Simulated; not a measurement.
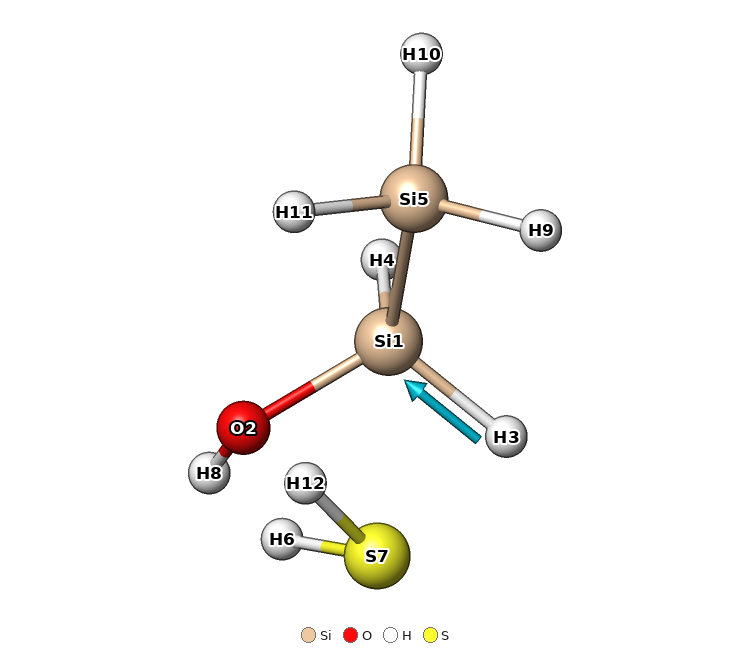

The arrows show one normal mode. Harmonic vibrations computed with RKS PBE0-D4/def2-TZVP at a stationary point of the same level.

> Describe the motion.

Mostly Si–H stretching.

> Estimate its harmonic wavenumber.

2194 cm⁻¹; it is mode 24 of 30 counted from the lowest.

Cost: the PBE0-D4/def2-TZVP vibrational analysis behind this (12 atoms in its input) took 2.6 min of wall time on 4 threads of Arm Neoverse V1. The host was shared, so the time is rough. The program was a development build.
